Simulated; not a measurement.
## Geometry relaxation of Be

The run: geometry relaxation of Be (1 atom in the cell). Method and program: DFT, PBE, PAW with the program's default frozen-core files, scalar-relativistic, no spin polarisation.

Its volume is 0.45 times that of the source entry. It belongs to a series of runs on one base structure; here: shape and atoms relaxed at 0.45 of the volume. Figures and captions count atoms from 1; the log counts them from 0 in places.

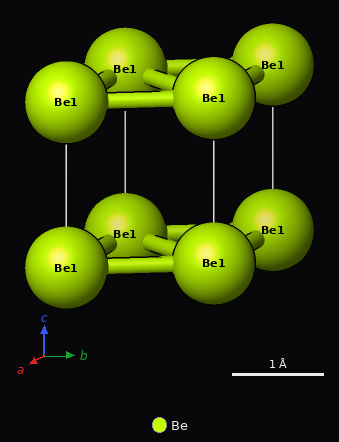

Figure 1. The input geometry (ball-and-stick view of the cell of the calculation, seen slightly off an axis; atoms are numbered from 1 in the order of the input). An atom can appear more than once, as a periodic image. Near neighbours in the periodic cell (some may lie outside the picture): Be has 6 Be at 1.64 Å.

### Input
```yaml
crystal:
  lattice:
    - [1.642469299, 0.0, 0.0]
    - [-0.8212346495, 1.4224201378, 0.0]
    - [0.0, 0.0, 1.8873553291]
  atoms:
    - { symbol: Be, position: [0.0, 0.0, 0.0] }
kpoints:
  mp_grid: { grid: [20, 20, 18] }
scf:
  occupations: { method: fermi_dirac, width: 0.05 }
hamiltonian:
  xc: pbe
  pseudopotentials: { kind: paw }
output:
  forces: true
  stress: true
relax:
  f_tol: 0.005
  max_steps: 30
  cell: { stress_tol: 0.64, fix: [volume] }
```

Machine: 1 thread of Arm Neoverse V1, 112 GiB of memory available, shared host.

Launch command:
```bash
dft run input.yaml --threads 1 --pin off --max-ram 2048MiB --backend cpu --events-out ev --progress --plain --runs-dir out
```

### Output
```
Engine: dft, aarch64-unknown-linux-gnu
Pseudopotentials: kind: paw
Pseudopotential: Be, paw, valence charge 2, recommended cutoff 420 eV (normal), Be.paw
Functional definition: PBE
  parameter kappa = 0.804
  parameter beta = 0.06672455060314922
  exchange = pbe_x(kappa = kappa, mu = beta*pi^2/3)
  correlation = pbe_c(beta = beta)
Crystal: 1 atoms, lattice volume = 4.409 Å³
Basis set: ecut = 420 eV, 85 PW (Γ), exchange–correlation on 24×24×30 points (8 copies of the dense FFT grid, shifted against one another)
Bands: 5, of which v1, the nominal top of the filled ones, is band 1 counted from 1 (0 counted from 0)
Symmetry: 24 space group operations
Space group: P6/mmm (ITA 191), of the structure as read, at distance tolerance 1.6e-5 Å
k-points: 440 of 7200
Non-local potential: Be, projectors of the file, l = 0: 2, l = 1: 2, l = 2: 1
PAW form: soft (Blöchl's): semilocal exchange-correlation on the pseudo side does not see the compensation charge
PAW one-centre angular grid: Be, 110 points (default); XC on 64 Gauss nodes
Initial density: superposition of atomic densities (neutral atoms: chi_scale 0, normalization atom), corrected by the library's trained network
Initial wavefunctions: pseudopotential atomic-orbital guess
Functional: x = pbe(κ = 0.804, μ = 0.2195149727645171), c = pbe(β = 0.06672455060314922)
SCF iter   1: F=—  HF=-89.805621 eV  |F-HF|=—  |Δ(HF+E_count)|=         —  Δρ=1.85e-2  dr2=8.56e-3  ethr=1.77e-3  ⟨swp⟩=3.7  Hψ=19053  notcnv=0
preconditioner: auto → none  [metal: Δε(μ)=0.017 eV  Ē_g=27.793 eV  σ=0.050 eV  W_gap=0.09  n_scr=0 (ndim 8)  ℏωp=25.0 eV  f_vac=0.000  D(μ)=0.19/eV (n_scr^D=0)]
SCF iter   2: F=—  HF=-89.804055 eV  |F-HF|=—  |Δ(HF+E_count)|=   1.57e-3  Δρ=7.93e-3  dr2=1.41e-3  ethr=4.28e-4  ⟨swp⟩=1.0  Hψ=5721  notcnv=0
SCF iter   3: F=—  HF=-89.803776 eV  |F-HF|=—  |Δ(HF+E_count)|=   2.79e-4  Δρ=5.10e-4  dr2=3.80e-6  ethr=7.05e-5  ⟨swp⟩=1.0  Hψ=2497  notcnv=0
SCF iter   4: F=—  HF=-89.803753 eV  |F-HF|=—  |Δ(HF+E_count)|=   2.30e-5  Δρ=1.77e-5  dr2=8.11e-9  ethr=1.90e-7  ⟨swp⟩=1.3  Hψ=2610  notcnv=0
iter 5 did not close the SCF: its close was put off for the readings that it lacked (scf_convergence_deferred on its scf_iter line)
SCF iter   5: F=-89.803753 eV  HF=-89.803753 eV  |F-HF|=3.99e-12  |Δ(HF+E_count)|=  7.61e-10  Δρ=1.30e-6  dr2=3.16e-11  ethr=4.06e-10  ⟨swp⟩=1.5  Hψ=2731  notcnv=0
SCF iter   6: F=-89.803753 eV  HF=-89.803753 eV  |F-HF|=5.68e-14  |Δ(HF+E_count)|=  5.97e-13  Δρ=6.59e-8  dr2=1.15e-13  ethr=1.58e-12  ⟨swp⟩=1.0  Hψ=5782  notcnv=0
SCF 1 converged in 6 iterations: F = -89.803753 eV  dr2 = 1.15e-13
  greatest PAW one-centre occupation: 0.601 electrons in one spin orbital (limit 2), on the Be atom at site 0 (counted from 0), in its partial waves of l = 0
relax step   1: F+E_penalty+E_count = -89.80375264 eV  Δ(F+E_penalty+E_count) = +0.000e0 eV  max|allowed force component| = 0.000e0 eV/Å  Δτ_max = 0.0000 Å  P = +259.602 GPa  Ω = 4.409 Å³  fix = [volume]  reactions: volume +259.602 GPa  (6 SCF iters, dr2 threshold 1.00e-7 eV, accepted)
Initial density: handed on by an earlier stage of this run
Initial wavefunctions: those handed on with the density
iter 1 solved again at ethr=8.10e-4 eV; its pass at ethr=3.10e-3 eV (dr2=1.62e-2 eV) is discarded
SCF iter   1: F=—  HF=-90.077830 eV  |F-HF|=—  |Δ(HF+E_count)|=         —  Δρ=2.31e-2  dr2=1.61e-2  ethr=8.10e-4  ⟨swp⟩=1.0  Hψ=23756  notcnv=0
preconditioner: auto → none  [metal: Δε(μ)=0.011 eV  Ē_g=27.812 eV  σ=0.050 eV  W_gap=0.06  n_scr=0 (ndim 8)  ℏωp=25.0 eV  f_vac=0.000  D(μ)=0.25/eV (n_scr^D=0)]
SCF iter   2: F=—  HF=-90.073310 eV  |F-HF|=—  |Δ(HF+E_count)|=   4.52e-3  Δρ=9.16e-3  dr2=2.49e-3  ethr=8.06e-4  ⟨swp⟩=1.0  Hψ=2200  notcnv=0
SCF iter   3: F=—  HF=-90.072482 eV  |F-HF|=—  |Δ(HF+E_count)|=   8.29e-4  Δρ=2.27e-4  dr2=7.90e-7  ethr=1.24e-4  ⟨swp⟩=1.0  Hψ=2202  notcnv=0
SCF iter   4: F=—  HF=-90.072458 eV  |F-HF|=—  |Δ(HF+E_count)|=   2.40e-5  Δρ=2.18e-5  dr2=5.88e-9  ethr=5.00e-9  ⟨swp⟩=3.8  Hψ=4444  notcnv=0
SCF iter   5: F=-90.072458 eV  HF=-90.072458 eV  |F-HF|=8.03e-12  |Δ(HF+E_count)|=   1.55e-9  Δρ=1.51e-6  dr2=5.48e-11  ethr=2.94e-10  ⟨swp⟩=1.8  Hψ=5692  notcnv=0
SCF 2 converged in 5 iterations: F = -90.072458 eV  dr2 = 5.48e-11
  greatest PAW one-centre occupation: 0.581 electrons in one spin orbital (limit 2), on the Be atom at site 0 (counted from 0), in its partial waves of l = 0
relax step   2: F+E_penalty+E_count = -90.07245772 eV  Δ(F+E_penalty+E_count) = -2.687e-1 eV  max|allowed force component| = 0.000e0 eV/Å  Δτ_max = 0.0000 Å  P = +240.490 GPa  Ω = 4.409 Å³  energy of the carried Pulay correction = +2.706e-6 eV  fix = [volume]  reactions: volume +240.490 GPa  (5 SCF iters, dr2 threshold 1.00e-7 eV, accepted)
Basis set: ecut = 420 eV, 83 PW (Γ), exchange–correlation on 24×24×30 points (8 copies of the dense FFT grid, shifted against one another)
iter 1 solved again at ethr=9.30e-4 eV; its pass at ethr=3.10e-3 eV (dr2=1.86e-2 eV) is discarded
SCF iter   1: F=—  HF=-90.199890 eV  |F-HF|=—  |Δ(HF+E_count)|=         —  Δρ=2.57e-2  dr2=1.85e-2  ethr=9.30e-4  ⟨swp⟩=1.0  Hψ=23639  notcnv=0
preconditioner: auto → none  [metal: Δε(μ)=0.097 eV  Ē_g=27.806 eV  σ=0.050 eV  W_gap=0.40  n_scr=0 (ndim 8)  ℏωp=25.0 eV  f_vac=0.000  D(μ)=0.19/eV (n_scr^D=0)]
SCF iter   2: F=—  HF=-90.195233 eV  |F-HF|=—  |Δ(HF+E_count)|=   4.66e-3  Δρ=1.10e-2  dr2=3.39e-3  ethr=9.27e-4  ⟨swp⟩=1.0  Hψ=2200  notcnv=0
SCF iter   3: F=—  HF=-90.194182 eV  |F-HF|=—  |Δ(HF+E_count)|=   1.05e-3  Δρ=1.41e-4  dr2=3.79e-7  ethr=1.70e-4  ⟨swp⟩=1.0  Hψ=2201  notcnv=0
SCF iter   4: F=—  HF=-90.194146 eV  |F-HF|=—  |Δ(HF+E_count)|=   3.58e-5  Δρ=2.27e-5  dr2=9.40e-9  ethr=5.00e-9  ⟨swp⟩=3.8  Hψ=4443  notcnv=0
SCF iter   5: F=-90.194146 eV  HF=-90.194146 eV  |F-HF|=1.38e-11  |Δ(HF+E_count)|=   1.34e-9  Δρ=1.95e-6  dr2=8.59e-11  ethr=4.70e-10  ⟨swp⟩=1.9  Hψ=5727  notcnv=0
SCF 3 converged in 5 iterations: F = -90.194146 eV  dr2 = 8.59e-11
  greatest PAW one-centre occupation: 0.559 electrons in one spin orbital (limit 2), on the Be atom at site 0 (counted from 0), in its partial waves of l = 0
relax step   3: F+E_penalty+E_count = -90.19414623 eV  Δ(F+E_penalty+E_count) = -1.217e-1 eV  max|allowed force component| = 0.000e0 eV/Å  Δτ_max = 0.0000 Å  P = +225.206 GPa  Ω = 4.409 Å³  energy of the carried Pulay correction = +5.356e-6 eV  fix = [volume]  reactions: volume +225.206 GPa  (5 SCF iters, dr2 threshold 1.00e-7 eV, accepted)
iter 1 solved again at ethr=1.38e-4 eV; its pass at ethr=3.10e-3 eV (dr2=2.75e-3 eV) is discarded
SCF iter   1: F=—  HF=-90.205899 eV  |F-HF|=—  |Δ(HF+E_count)|=         —  Δρ=1.01e-2  dr2=2.75e-3  ethr=1.38e-4  ⟨swp⟩=1.0  Hψ=22764  notcnv=0
preconditioner: auto → none  [metal: Δε(μ)=0.018 eV  Ē_g=27.810 eV  σ=0.050 eV  W_gap=0.09  n_scr=0 (ndim 8)  ℏωp=25.0 eV  f_vac=0.000  D(μ)=0.21/eV (n_scr^D=0)]
SCF iter   2: F=—  HF=-90.205244 eV  |F-HF|=—  |Δ(HF+E_count)|=   6.54e-4  Δρ=4.33e-3  dr2=5.07e-4  ethr=1.37e-4  ⟨swp⟩=1.0  Hψ=2200  notcnv=0
SCF iter   3: F=—  HF=-90.205096 eV  |F-HF|=—  |Δ(HF+E_count)|=   1.48e-4  Δρ=4.64e-5  dr2=4.08e-8  ethr=2.53e-5  ⟨swp⟩=1.0  Hψ=2200  notcnv=0
SCF iter   4: F=—  HF=-90.205056 eV  |F-HF|=—  |Δ(HF+E_count)|=   3.97e-5  Δρ=7.26e-6  dr2=7.26e-10  ethr=2.04e-9  ⟨swp⟩=3.7  Hψ=4377  notcnv=0
SCF iter   5: F=-90.205056 eV  HF=-90.205056 eV  |F-HF|=2.56e-13  |Δ(HF+E_count)|=  1.55e-10  Δρ=2.05e-7  dr2=4.60e-13  ethr=3.63e-11  ⟨swp⟩=1.1  Hψ=5333  notcnv=0
SCF 4 converged in 5 iterations: F = -90.205056 eV  dr2 = 4.60e-13
  greatest PAW one-centre occupation: 0.549 electrons in one spin orbital (limit 2), on the Be atom at site 0 (counted from 0), in its partial waves of l = 0
relax step   4: F+E_penalty+E_count = -90.20505634 eV  Δ(F+E_penalty+E_count) = -1.091e-2 eV  max|allowed force component| = 0.000e0 eV/Å  Δτ_max = 0.0000 Å  P = +220.115 GPa  Ω = 4.409 Å³  energy of the carried Pulay correction = +6.417e-6 eV  fix = [volume]  reactions: volume +220.115 GPa  (5 SCF iters, dr2 threshold 1.00e-7 eV, accepted)
iter 1 solved again at ethr=4.61e-7 eV; its pass at ethr=3.10e-3 eV (dr2=9.22e-6 eV) is discarded
SCF iter   1: F=—  HF=-90.205131 eV  |F-HF|=—  |Δ(HF+E_count)|=         —  Δρ=5.83e-4  dr2=9.21e-6  ethr=4.61e-7  ⟨swp⟩=1.0  Hψ=20908  notcnv=0
preconditioner: auto → none  [metal: Δε(μ)=0.015 eV  Ē_g=27.803 eV  σ=0.050 eV  W_gap=0.07  n_scr=0 (ndim 8)  ℏωp=25.0 eV  f_vac=0.000  D(μ)=0.19/eV (n_scr^D=0)]
SCF iter   2: F=—  HF=-90.205089 eV  |F-HF|=—  |Δ(HF+E_count)|=   4.17e-5  Δρ=2.55e-4  dr2=1.76e-6  ethr=4.61e-7  ⟨swp⟩=1.0  Hψ=2200  notcnv=0
SCF iter   3: F=-90.205089 eV  HF=-90.205089 eV  |F-HF|=5.93e-11  |Δ(HF+E_count)|=   5.10e-7  Δρ=3.05e-6  dr2=2.11e-10  ethr=5.00e-9  ⟨swp⟩=2.8  Hψ=6113  notcnv=0
SCF 5 converged in 3 iterations: F = -90.205089 eV  dr2 = 2.11e-10
relax step   5: F+E_penalty+E_count = -90.20508868 eV  Δ(F+E_penalty+E_count) = -3.234e-5 eV  max|allowed force component| = 0.000e0 eV/Å  Δτ_max = 0.0000 Å  P = +220.368 GPa  Ω = 4.409 Å³  energy of the carried Pulay correction = +6.356e-6 eV  fix = [volume]  reactions: volume +220.368 GPa  (3 SCF iters, dr2 threshold 1.00e-7 eV, accepted)
Basis set: ecut = 420 eV, 83 PW (Γ), exchange–correlation on 24×24×24 points (8 copies of the dense FFT grid, shifted against one another)
Initial wavefunctions: pseudopotential atomic-orbital guess (no wavefunctions were taken with the density)
iter 1 solved again at ethr=1.13e-8 eV; its pass at ethr=3.10e-3 eV (dr2=2.26e-7 eV) is discarded
SCF iter   1: F=—  HF=-90.205419 eV  |F-HF|=—  |Δ(HF+E_count)|=         —  Δρ=2.14e-4  dr2=2.10e-7  ethr=1.13e-8  ⟨swp⟩=2.4  Hψ=25589  notcnv=0
preconditioner: auto → none  [metal: Δε(μ)=0.015 eV  Ē_g=27.803 eV  σ=0.050 eV  W_gap=0.07  n_scr=0 (ndim 8)  ℏωp=25.0 eV  f_vac=0.000  D(μ)=0.20/eV (n_scr^D=0)]
SCF iter   2: F=—  HF=-90.205385 eV  |F-HF|=—  |Δ(HF+E_count)|=   3.40e-5  Δρ=1.08e-4  dr2=5.45e-8  ethr=1.05e-8  ⟨swp⟩=1.2  Hψ=2308  notcnv=0
SCF iter   3: F=-90.205386 eV  HF=-90.205386 eV  |F-HF|=1.71e-11  |Δ(HF+E_count)|=   2.00e-7  Δρ=2.14e-6  dr2=7.30e-11  ethr=8.19e-11  ⟨swp⟩=2.1  Hψ=6210  notcnv=0
SCF 6 converged in 3 iterations: F = -90.205386 eV  dr2 = 7.30e-11
relax step   6: F+E_penalty+E_count = -90.20538558 eV  Δ(F+E_penalty+E_count) = -2.969e-4 eV  max|allowed force component| = 0.000e0 eV/Å  Δτ_max = 0.0000 Å  P = +220.484 GPa  Ω = 4.409 Å³  fix = [volume]  reactions: volume +220.484 GPa  stress off target by 4.12e-1 GPa on what of the cell is left free  SCF on the basis re-selected at this cell (its energy is not comparable with the rows above)  (3 SCF iters)
```

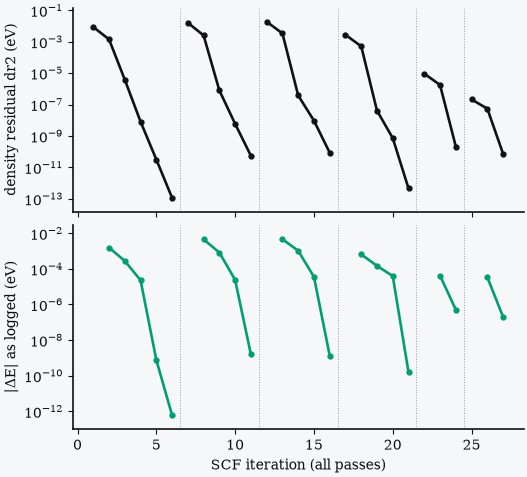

Figure 2. Convergence of the self-consistent field: density residual dr2 and size of the energy change against the SCF iteration. The dotted lines part the SCF passes of the relaxation: geometry steps, rejected trials and re-solves on a re-selected basis. The 6 passes take 3 to 6 iterations each, 27 in all.

```
basis re-selected at this cell: Δ(F+E_penalty+E_count) = -2.969e-4 eV, ΔP = +0.116 GPa vs the last step (what re-selecting the basis moved, of the pressure what is left beyond the Pulay correction that the steps carried, after the strain that the cell walked since its last selection, with what the two solves' SCF thresholds leave and, on support functions, any second-order correction that the steps lacked; it is no measure of the basis error at this ecutwfc). The dense FFT grid was sized anew with the basis: this SCF ran on 12×12×12 points, the steps before it on 12×12×15, so part of this shift can come from that change (see relax.cell in the input reference). This SCF's stress stands 4.12e-1 GPa from its target on what of the cell is left free (relax.cell.stress_tol is 6.40e-1 GPa) and its largest allowed force component is 0.00e0 eV/Å (relax.f_tol is 5.00e-3 eV/Å): within both
SCF converged after 3 iterations
Free energy (F): -90.205386 eV
Harris-Foulkes:  -90.205386 eV  (|F-HF|=1.71e-11)
Internal energy: -90.203821 eV  (E = F + TS)
E sigma→0 (E₀):  -90.204604 eV
Entropy (-TS):   -0.001564 eV (-1.564 meV/atom)
Fermi energy:    16.091464 eV
--- Per-component energies (eV) ---
  E_band       = 16.482181
  E_kinetic    = 31.235818
  E_local      = 5.046440  (includes V_loc(G=0)·N_el)
  E_nonlocal   = 6.969561
  E_hartree    = 0.087345
  E_xc         = -22.894457
  E_vxc        = -24.760389  (∫ρ·V_xc dr)
  E_paw        = -60.426286  (= ΣΔE_a)
  E_vpaw       = -2.183935  (= ΣTr[D̂ρ^β])
  E_aug_tail   = -0.000001  (compensation charges beyond the density's cutoff)
  E_ewald      = -50.222240
  E_smearing   = -0.001564  (= −TS)
  E_closure    = 0.000000  (closes the sum)
  Σ components = -90.205386   (vs F -90.205386, Δ=0.00e0)
--- Forces (eV/Å), atoms counted from 1 ---
  atom   1  Be     0.00000000    -0.00000000     0.00000000
  max |Σ_I F_I| component: 3.85e-34 eV/Å
--- Stress (GPa, compression-positive) ---
      220.689748       0.000000      -0.000000
        0.000000     220.689748       0.000000
        0.000000       0.000000     220.072241
  P = ⅓ Tr σ = 220.4839 GPa (2204.839 kbar)
--- Relaxed structure (5 steps of the walk, 5 accepted, 1 SCFs on fresh bases) ---
  F+E_penalty+E_count = -90.20538558 eV   max|allowed force component| = 0.000e0 eV/Å   (the final SCF, on the basis selected at the relaxed cell)
  cell:  # Å, volume = 4.4094 Å³
    - [1.743593535338949, 8.0377327663852e-35, 5.144148970486527e-34]
    - [-0.8717967676694744, 1.5099962954778503, -1.5283171916080141e-18]
    - [5.911122344437188e-34, -2.027866113121009e-18, 1.6747797163789966]
  atoms:
    - { symbol: Be, position: [0.0, 0.0, 0.0] }
```

### Trajectory as extended XYZ (Å, eV, eV/Å), 6 frames, from step=1 to step=6
```
1
Lattice="1.6425 0.0000 0.0000 -0.8212 1.4224 0.0000 0.0000 0.0000 1.8874" Properties=species:S:1:pos:R:3:forces:R:3 step=1 energy=-89.80375 pressure_GPa=259.60
Be    0.0000    0.0000    0.0000    0.0000   0.0000   0.0000
1
Lattice="1.6835 0.0000 0.0000 -0.8417 1.4580 0.0000 0.0000 0.0000 1.7965" Properties=species:S:1:pos:R:3:forces:R:3 step=2 energy=-90.07246 pressure_GPa=240.49
Be    0.0000    0.0000    0.0000    0.0000   0.0000   0.0000
1
Lattice="1.7266 0.0000 0.0000 -0.8633 1.4953 0.0000 0.0000 0.0000 1.7080" Properties=species:S:1:pos:R:3:forces:R:3 step=3 energy=-90.19415 pressure_GPa=225.21
Be    0.0000    0.0000    0.0000    0.0000   0.0000   0.0000
1
Lattice="1.7446 0.0000 0.0000 -0.8723 1.5109 0.0000 0.0000 0.0000 1.6728" Properties=species:S:1:pos:R:3:forces:R:3 step=4 energy=-90.20506 pressure_GPa=220.11
Be    0.0000    0.0000    0.0000    0.0000   0.0000   0.0000
1
Lattice="1.7436 0.0000 0.0000 -0.8718 1.5100 0.0000 0.0000 0.0000 1.6748" Properties=species:S:1:pos:R:3:forces:R:3 step=5 energy=-90.20509 pressure_GPa=220.37
Be    0.0000    0.0000    0.0000    0.0000   0.0000   0.0000
1
Lattice="1.7436 0.0000 0.0000 -0.8718 1.5100 0.0000 0.0000 0.0000 1.6748" Properties=species:S:1:pos:R:3:forces:R:3 step=6 energy=-90.20539 pressure_GPa=220.48
Be    0.0000    0.0000    0.0000    0.0000   0.0000   0.0000
```

### Key numbers

```json
{"quantity": "outcome", "value": "converged"}
{"quantity": "space group (tolerance 0.01 Å)", "value": "P6/mmm (191)"}
{"quantity": "electrons treated", "value": "2"}
{"quantity": "free energy", "value": "−90.2054 eV"}
{"quantity": "Fermi energy", "value": "16.091 eV"}
{"quantity": "pressure", "value": "220.48 GPa"}
{"quantity": "final volume", "value": "4.41 Å³"}
{"quantity": "largest force (length of the vector) at the end", "value": "under 0.001 eV/Å"}
{"quantity": "final cell", "value": "a = 1.744 Å, b = 1.744 Å, c = 1.675 Å, α = 90.00°, β = 90.00°, γ = 120.00°"}
{"quantity": "wall time", "value": "7.4 s"}
{"quantity": "peak memory", "value": "0.27 GiB"}
```

### Remarks

The cell is under a pressure of 220 GPa at this level, so it is not at its equilibrium volume.
